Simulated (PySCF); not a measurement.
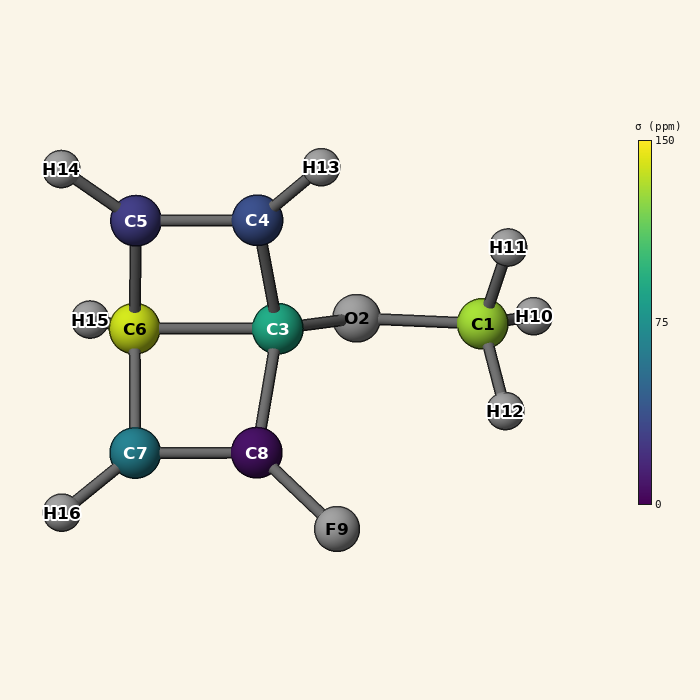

Atoms are coloured by their isotropic NMR shieldings (C only, the others grey). Geometry: an end point of a reaction path computed with GFN2-xTB. Properties computed with GIAO PBE0/pcSseg-1 NMR shielding, non-relativistic, gas phase (PySCF 2.14.0).

**Which C atom is the most shielded (lowest chemical shift)?**

C6 (138.8 ppm).

**Which C atom is the least shielded (highest chemical shift)?**

C8 (7.6 ppm).

**How wide is the range of C shifts?**

131.2 ppm.

Give the isotropic NMR shieldings of the C atoms atom by atom.

```
atom  σ (ppm)
  C1    129.1
  C3     89.7
  C4     36.9
  C5     27.7
  C6    138.8
  C7     64.6
  C8      7.6
```

Cost: the PBE0/pcSseg-1 NMR shielding run behind this (16 atoms in its input) needed 64 s of wall time on one thread of Intel Xeon at 2.5 GHz, with a peak memory of 0.85 GiB. The host was shared, so the time is rough.
